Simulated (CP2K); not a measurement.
# CH7GeSi (SMILES [SiH3][CH2][GeH2]): PM3

What is the vertical doublet–quartet gap of CH7GeSi at PM3? 

The results are computed with CP2K 2026.2.

1 further run of the same task is left out (set aside as unsound or not needed).

### 1 Starting point

CH7GeSi has 10 atoms, charge 0, and is taken as a doublet. As SMILES, `[SiH3][CH2][GeH2]`. The shape comes from GFN2-xTB, which is rough for such elements, and wasn't checked as a minimum. This is one conformer, not always the lowest.

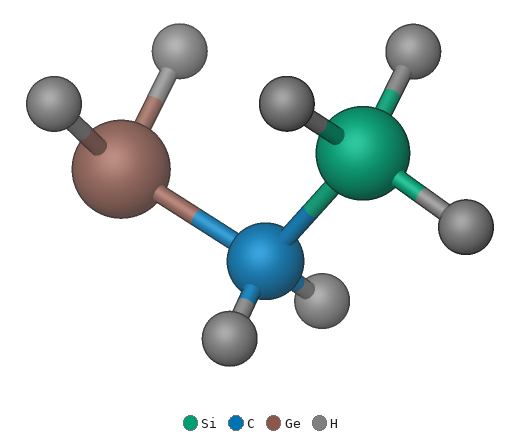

Viewed from a chosen angle; silicon teal, carbon blue, germanium brown, hydrogen grey.

### 2 Energy and forces at PM3

Contents of run.py:

```python
import numpy as np
from ase import Atoms
from ase.calculators.cp2k import CP2K

atoms = Atoms(['Si', 'C', 'Ge', 'H', 'H', 'H', 'H', 'H', 'H', 'H'],
              positions=[(-1.135490, 0.427340, -0.434320),
                         (0.132890, -0.949060, -0.105040),
                         (1.784050, -0.206480, 0.768120),
                         (-2.306410, -0.193980, -1.067390),
                         (-0.563280, 1.426370, -1.337640),
                         (-1.535160, 1.048660, 0.828920),
                         (-0.295320, -1.715120, 0.540180),
                         (0.416350, -1.437050, -1.036570),
                         (1.265940, 0.619960, 1.991870),
                         (2.236430, 0.979350, -0.148140)])
atoms.set_cell([20.5, 19.1, 19.3])
atoms.center()
cp2k_input = """
&FORCE_EVAL
   METHOD Quickstep
   &DFT
      MULTIPLICITY 2
      LSD T
      &QS
         METHOD PM3
         EPS_DEFAULT 1.0E-10
         &SE
            &COULOMB
               CUTOFF [angstrom] 50
               RC_RANGE [angstrom] 0
            &END COULOMB
            &EXCHANGE
               CUTOFF [angstrom] 50
               RC_RANGE [angstrom] 0
            &END EXCHANGE
         &END SE
      &END QS
      &POISSON
         PERIODIC NONE
         POISSON_SOLVER ANALYTIC
      &END POISSON
      &SCF
         SCF_GUESS ATOMIC
         EPS_SCF 1.0E-06
         MAX_SCF 150
         ADDED_MOS 4
         &DIAGONALIZATION
            ALGORITHM STANDARD
         &END DIAGONALIZATION
         &MIXING
            METHOD DIRECT_P_MIXING
            ALPHA 0.4
         &END MIXING
      &END SCF
      &PRINT
         &MOMENTS
            PERIODIC F
            REFERENCE COM
            MAX_MOMENT 1
         &END MOMENTS
         &MO ON
            ENERGIES T
            OCCUPATION_NUMBERS T
            NDIGITS 6
            &EACH
               QS_SCF 0
            &END EACH
            ADD_LAST NUMERIC
         &END MO
         &HIRSHFELD OFF
         &END HIRSHFELD
      &END PRINT
   &END DFT
   &SUBSYS
   &END SUBSYS
&END FORCE_EVAL
"""
calculator = CP2K(command="cp2k.psmp -s", label="qs", inp=cp2k_input, basis_set=None, basis_set_file=None, potential_file=None, pseudo_potential=None, xc=None, cutoff=None, max_scf=None, charge=None, uks=False,
            force_eval_method=None, print_level="LOW", poisson_solver=None, stress_tensor=False)
atoms.calc = calculator
print("E / eV:", round(atoms.get_potential_energy(), 6))
forces = atoms.get_forces()
print(np.array2string(forces, precision=5, suppress_small=True))
print("largest force / (eV/A): %.4f" % np.linalg.norm(forces, axis=1).max())
```

Run with:

```
$ OMP_NUM_THREADS=1 python run.py
```

What it wrote:

```text
E / eV: -384.622519
[[ 0.91673 -0.88897  0.25801]
 [ 0.61558  0.61918  0.38753]
 [-1.8471   1.54868 -0.57845]
 [-0.31095 -0.05412 -0.1499 ]
 [ 0.09296  0.31249 -0.2405 ]
 [-0.15182  0.21767  0.30638]
 [-0.03088 -0.08738  0.15499]
 [ 0.09925 -0.03948 -0.14986]
 [ 0.50955 -0.73755 -0.43695]
 [ 0.10668 -0.89052  0.44875]]
largest force / (eV/A): 2.4789
```

qs.out (excerpt; [...] marks lines left out):

```text
CP2K| version string:                                       CP2K version 2026.2
[...]
 GLOBAL| Method name                                                        CP2K
[...]
 GLOBAL| Run type                                                   ENERGY_FORCE
[...]
 *** WARNING in qs_kind_types.F:2264 :: Information provided in the input ***
 *** file regarding BASIS for KIND <Si> will be ignored!                  ***
 *** WARNING in qs_kind_types.F:2264 :: Information provided in the input ***
 *** file regarding BASIS for KIND <C> will be ignored!                   ***
 *** WARNING in qs_kind_types.F:2264 :: Information provided in the input ***
 *** file regarding BASIS for KIND <Ge> will be ignored!                  ***
 *** WARNING in qs_kind_types.F:2264 :: Information provided in the input ***
 *** file regarding BASIS for KIND <H> will be ignored!                   ***
[...]
                             - Atoms:                                         10
[...]
                             - Spherical basis functions:                     19
[...]
 Number of electrons:                                                         10
[...]
     1 P_Mix/Diag. 0.40E+00    0.0     0.37032106        -9.9703861822 -9.97E+00
[...]
    27 DIIS/Diag.  0.68E-07    0.0     0.00000064       -14.1346180909 -1.10E-12
  *** SCF run converged in    27 steps ***
  Core-core repulsion energy [eV]:                            763.08236063150048
  Core Hamiltonian energy [eV]:                              -542.94422175842124
  Two-electron integral energy [eV]:                        -1209.52131482024242
  Electronic energy [eV]:                                   -1147.70487916854245
  Total energy [eV]:                                         -384.62251853704203
  Atomic reference energy [eV]:                               386.35428635488284
  Heat of formation [kcal/mol]:                                39.93551776114555
[...]
 SE_DIPOLE| Moment [Debye]         -0.08983803       0.57516321       0.05833111
 SE_DIPOLE| Derivative [a.u.]       0.00000000       0.00000000       0.00000000
 ENERGY| Total FORCE_EVAL ( QS ) energy [hartree]            -14.134618090890704
[...]
```

Wall time 2.1 s (1 thread of Intel Xeon Platinum 8259CL at 2.50GHz (Skylake/Cascade Lake), shared host); peak memory 0.18 GiB.

### 3 The quartet at the same level

Contents of calc.py:

```python
import numpy as np
from ase import Atoms
from ase.calculators.cp2k import CP2K

atoms = Atoms(['Si', 'C', 'Ge', 'H', 'H', 'H', 'H', 'H', 'H', 'H'],
              positions=[(-1.135490, 0.427340, -0.434320),
                         (0.132890, -0.949060, -0.105040),
                         (1.784050, -0.206480, 0.768120),
                         (-2.306410, -0.193980, -1.067390),
                         (-0.563280, 1.426370, -1.337640),
                         (-1.535160, 1.048660, 0.828920),
                         (-0.295320, -1.715120, 0.540180),
                         (0.416350, -1.437050, -1.036570),
                         (1.265940, 0.619960, 1.991870),
                         (2.236430, 0.979350, -0.148140)])
atoms.set_cell([20.5, 19.1, 19.3])
atoms.center()
inp = """
&FORCE_EVAL
  METHOD QUICKSTEP
  &DFT
    MULTIPLICITY 4
    SPIN_POLARIZED T
    &QS
      METHOD PM3
      EPS_DEFAULT 1.0E-10
      &SE
        &COULOMB
          CUTOFF [angstrom] 50
          RC_RANGE [angstrom] 0
        &END COULOMB
        &EXCHANGE
          CUTOFF [angstrom] 50
          RC_RANGE [angstrom] 0
        &END EXCHANGE
      &END SE
    &END QS
    &POISSON
      PERIODIC NONE
      POISSON_SOLVER ANALYTIC
    &END POISSON
    &SCF
      SCF_GUESS ATOMIC
      EPS_SCF 1.0E-06
      MAX_SCF 150
      ADDED_MOS 4
      &DIAGONALIZATION
        ALGORITHM STANDARD
      &END DIAGONALIZATION
      &MIXING
        METHOD DIRECT_P_MIXING
        ALPHA 0.4
      &END MIXING
    &END SCF
    &PRINT
      &MOMENTS
        PERIODIC F
        REFERENCE COM
        MAX_MOMENT 1
      &END MOMENTS
      &MO ON
        ENERGIES T
        OCCUPATION_NUMBERS T
        NDIGITS 6
        &EACH
          QS_SCF 0
        &END EACH
        ADD_LAST NUMERIC
      &END MO
      &HIRSHFELD OFF
      &END HIRSHFELD
    &END PRINT
  &END DFT
  &SUBSYS
  &END SUBSYS
&END FORCE_EVAL
"""
calc = CP2K(command="cp2k.psmp -s", label="mol", inp=inp, basis_set=None, basis_set_file=None, potential_file=None, pseudo_potential=None, xc=None, cutoff=None, max_scf=None, charge=None, uks=False,
            force_eval_method=None, print_level="LOW", poisson_solver=None, stress_tensor=False)
atoms.calc = calc
print("E / eV:", round(atoms.get_potential_energy(), 6))
forces = atoms.get_forces()
print(np.array2string(forces, precision=5, suppress_small=True))
print("largest force / (eV/A): %.4f" % np.linalg.norm(forces, axis=1).max())
```

Run with:

```
$ OMP_NUM_THREADS=1 python calc.py
```

What it wrote:

```text
E / eV: -379.811149
[[ 4.24967 -0.70791  1.78185]
 [-2.77888  0.6695  -1.13602]
 [-0.37498  2.17825  0.19631]
 [-1.63301 -0.83957 -0.87644]
 [-0.21359  0.32768 -0.46832]
 [-0.52952  0.20524  0.22884]
 [ 0.27654 -0.07496  0.47025]
 [ 0.53191  0.02258 -0.11682]
 [ 0.4476  -0.80954 -0.5046 ]
 [ 0.02426 -0.97126  0.42494]]
largest force / (eV/A): 4.6622
```

mol.out (excerpt; [...] marks lines left out):

```text
CP2K| version string:                                       CP2K version 2026.2
[...]
 GLOBAL| Method name                                                        CP2K
[...]
 GLOBAL| Run type                                                   ENERGY_FORCE
[...]
 *** WARNING in qs_kind_types.F:2264 :: Information provided in the input ***
 *** file regarding BASIS for KIND <Si> will be ignored!                  ***
 *** WARNING in qs_kind_types.F:2264 :: Information provided in the input ***
 *** file regarding BASIS for KIND <C> will be ignored!                   ***
 *** WARNING in qs_kind_types.F:2264 :: Information provided in the input ***
 *** file regarding BASIS for KIND <Ge> will be ignored!                  ***
 *** WARNING in qs_kind_types.F:2264 :: Information provided in the input ***
 *** file regarding BASIS for KIND <H> will be ignored!                   ***
[...]
                             - Atoms:                                         10
[...]
                             - Spherical basis functions:                     19
[...]
 Number of electrons:                                                         11
[...]
     1 P_Mix/Diag. 0.40E+00    0.0     0.49144688        -9.9703861822 -9.97E+00
[...]
    51 DIIS/Diag.  0.75E-06    0.0     0.00000055       -13.9578034878 -7.31E-11
  *** SCF run converged in    51 steps ***
  Core-core repulsion energy [eV]:                            763.08236063150048
  Core Hamiltonian energy [eV]:                              -538.60457432750422
  Two-electron integral energy [eV]:                        -1208.57786960991280
  Electronic energy [eV]:                                   -1142.89350913246085
  Total energy [eV]:                                         -379.81114850096020
  Atomic reference energy [eV]:                               386.35428635488284
  Heat of formation [kcal/mol]:                               150.88835540594849
[...]
 SE_DIPOLE| Moment [Debye]          0.63601268       0.68675608       0.40124750
 SE_DIPOLE| Derivative [a.u.]       0.00000000       0.00000000       0.00000000
 ENERGY| Total FORCE_EVAL ( QS ) energy [hartree]            -13.957803487798181
[...]
```

Wall time 2.5 s (1 thread of Intel Xeon Platinum 8259CL at 2.50GHz (Skylake/Cascade Lake), shared host); peak memory 0.19 GiB.

### 4 Outcome

At PM3:

| quantity | value |
| --- | --- |
| doublet: total energy | -14.13462 Eh |
| doublet: dipole moment | 0.59 D |
| doublet: HOMO energy (highest over α and β) | -9.78 eV |
| doublet: LUMO energy (lowest over α and β) | -1.27 eV |
| doublet: heat of formation | 39.9 kcal/mol |
| quartet: total energy | -13.95780 Eh |
| quartet: dipole moment | 1.02 D |
| quartet: HOMO energy (highest over α and β) | -5.66 eV |
| quartet: LUMO energy (lowest over α and β) | -4.29 eV |
| quartet: heat of formation | 150.9 kcal/mol |
| vertical energy of the quartet above the doublet | 4.811 eV |

At this shape the quartet lies 4.81 eV (464 kJ/mol) above the doublet.
